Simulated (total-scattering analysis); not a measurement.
# Picking out the neighbours of Fe in amorphous V₄₆Fe₅₄

Amorphous V₄₆Fe₅₄ at 300 K, in a periodic box of 600 atoms; classical molecular dynamics, Finnis-Sinclair V-Fe potential (Mendelev, file VFe_mm.eam.fs of the LAMMPS distribution). The density is 7.14 g/cm³. All curves are averages over 8.4 ps. How it was made: 600 atoms placed at random at 6.26 g/cm³, melted at 2950 K for 8 ps, cooled at 50 K/ps. So fast a quench leaves no time for crystals. F(Q) was worked out twice from the same atoms, with all Fe as ⁵⁶Fe and as ⁵⁴Fe.

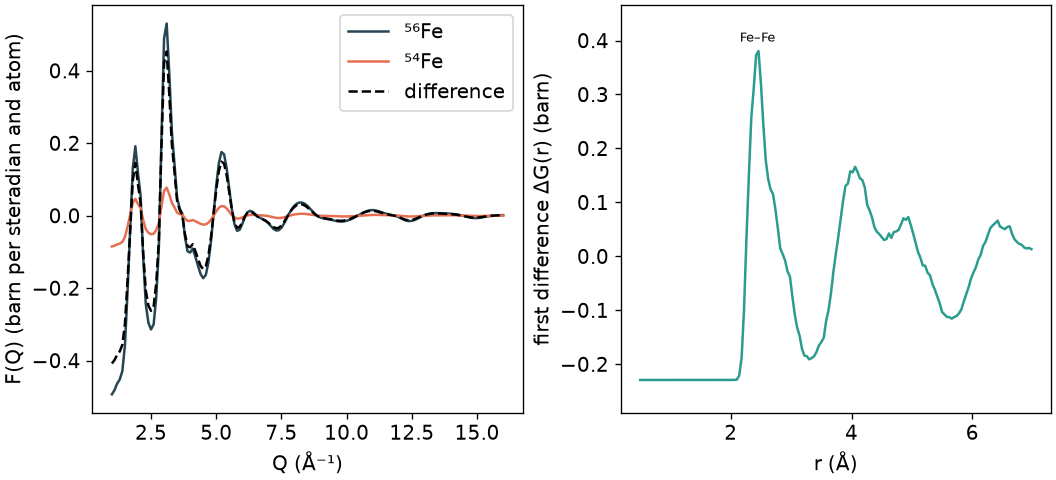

⁵⁶Fe scatters neutrons with a length of 10.10 fm, ⁵⁴Fe with 4.20 fm. All other atoms scatter as before, so in the difference of the two F(Q) every pair without Fe cancels. The right panel shows the same difference by distance, taken straight from the pair functions: a peak at 2.44 Å for Fe–Fe.

Unless a measurement is named, the values are calculated.

Cost of the run (LAMMPS, dynamics of 51115 steps in all, V139Fe161, 600 atoms): 60 s of wall time on 1 thread of Arm Neoverse V1, shared host.
